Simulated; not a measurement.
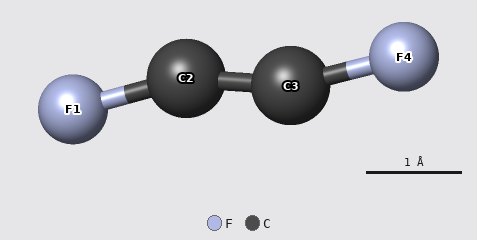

Figure 1. The structure (ball-and-stick view, seen at a tilt; atoms are numbered from 1 in the order of the input).

## Single-point calculation, with input and output: C2F2

C2F2, computed with SVWN5/def2-SVPD, RKS.

## The program's output
```
Functional definition: SVWN5
  name "SVWN5"
  exchange = slater_x
  correlation = vwn5_c
1164 factors; their error is unknown
mean field evaluation 1: about -7442.4587 eV, gradient 3.6e1 eV
mean field evaluation 2: about -7442.0848 eV, gradient 3.7e1 eV
mean field evaluation 4: about -7445.4323 eV, gradient 2.4e0 eV
mean field evaluation 8: about -7445.4060 eV, gradient 1.1e-1 eV
mean field -7445.40601544 eV, -273.6136243901 hartree, gradient 3.2e-5 eV, S^2 0.000000; 0 other end points of the search recorded, 0 dependent functions left out
reference -7445.40606730 eV, -273.6136262956 hartree; 15, 15 occupied and 132, 132 virtual orbitals, 1164 factors
Total energy: -7445.40606730 eV, -273.6136262956 hartree
```

This output came from the following input.

## The input
```yaml
crystal:
  periodic: [false, false, false]
  atoms:
    - {symbol: F, position_ang: [-0.283400, -0.307500, 0.983530]}
    - {symbol: C, position_ang: [-0.695270, -1.059980, 0.023840]}
    - {symbol: C, position_ang: [-0.896710, -1.471070, -1.084130]}
    - {symbol: F, position_ang: [-1.293250, -2.210300, -2.054290]}
basis:
  gaussian:
    orbitals: def2-SVPD
    ghost_atoms: [{symbol: C, position_ang: [2.041360, 3.271250, 1.910200]}, {symbol: Se, position_ang: [1.578430, 2.496480, 0.524260]}]
hamiltonian: {xc: {name: SVWN5}}
```

Launch command:
```bash
dft run in.yaml --threads 1 --pin off --max-ram 2610MiB --events-out events.jsonl --progress --plain --runs-dir runs
```

## Summary

- outcome: converged
- total energy: −273.613626 hartree
- basis functions: 147
- SCF solution under orbital rotations: stable
- hardware: 1 thread of Intel Xeon @ 2.50GHz (Skylake/Cascade Lake), 189 GiB of memory available, shared host
- wall time: 2.5 s
- peak memory: 0.17 GiB
